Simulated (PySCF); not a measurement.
## Run report: C2H5AlO, single-point calculation

The run: single-point calculation of C2H5AlO, SMILES [CH3][Al]1[CH2][O]1. Method and program: MP2/def2-TZVPP, RHF (PySCF 2.14.0).

The geometry was optimised with PBE0-D4/def2-TZVP.

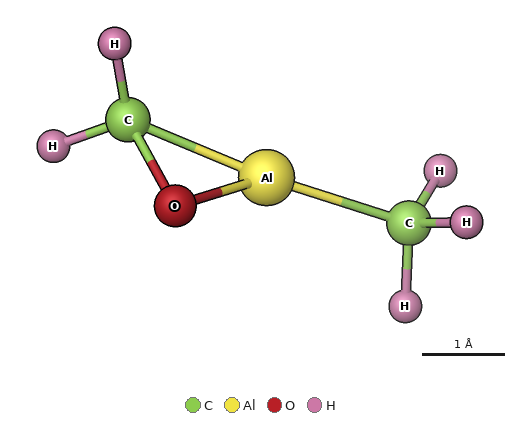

The structure as given in the input (ball-and-stick view, seen at a tilt). Sticks mark near contacts. Bond lengths as drawn: Al–C 1.88 to 1.93 Å, Al–O 1.71 Å, C–H 1.09 Å and C–O 1.49 Å.

## Input file (input.py)
```python
from pyscf import gto, scf, mp

mol = gto.M(
    atom=[
    ('C', (-0.673831, 1.330680, -1.068604)),
    ('Al', (0.042014, -0.072936, 0.052939)),
    ('C', (0.664424, -1.282938, 1.354393)),
    ('O', (0.770554, -1.609926, -0.093849)),
    ('H', (0.042290, 1.592007, -1.852004)),
    ('H', (-0.908761, 2.232005, -0.499942)),
    ('H', (-1.589616, 0.989148, -1.559001)),
    ('H', (0.020986, -1.980519, 1.892352)),
    ('H', (1.640211, -1.207091, 1.836189)),
],
    basis='def2-tzvpp',
    verbose=3,
    max_memory=1860,
)

mf = scf.RHF(mol)
mf.conv_tol = 1e-10
mf.kernel()
if not mf.converged:
    mf = mf.newton().run(mf.mo_coeff, mf.mo_occ)

pt = mp.MP2(mf, frozen=8).run()
e_final = pt.e_tot
print('Final energy', e_final)
```

Machine: 1 thread of Intel Xeon @ 2.70GHz, 189 GiB of memory available, shared host.

Command:
```bash
OMP_NUM_THREADS=1 python input.py
```

## The program's output
```
converged SCF energy = -395.468950764202
E(RMP2) = -396.12888186804  E_corr = -0.65993110383846
E(SCS-RMP2) = -396.12750758552  E_corr = -0.658556821318064
Final energy -396.12888186804
```

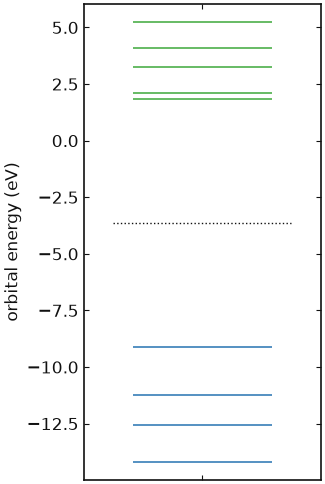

Orbital energies near the frontier (SCF reference); the dotted line parts filled from empty levels, and levels within 0.02 eV of each other stand side by side. Highest filled −9.12 eV, lowest empty 1.83 eV, 10.95 eV apart.

## Key numbers

```csv
quantity,value
outcome,converged
total energy,−396.128882 hartree
SCF energy,−395.468951 hartree
correlation energy,−0.659931 hartree
basis functions,205
HOMO of the SCF reference,−9.12 eV
LUMO of the SCF reference,1.83 eV
wall time,1.8 min
peak memory,1.6 GiB
```
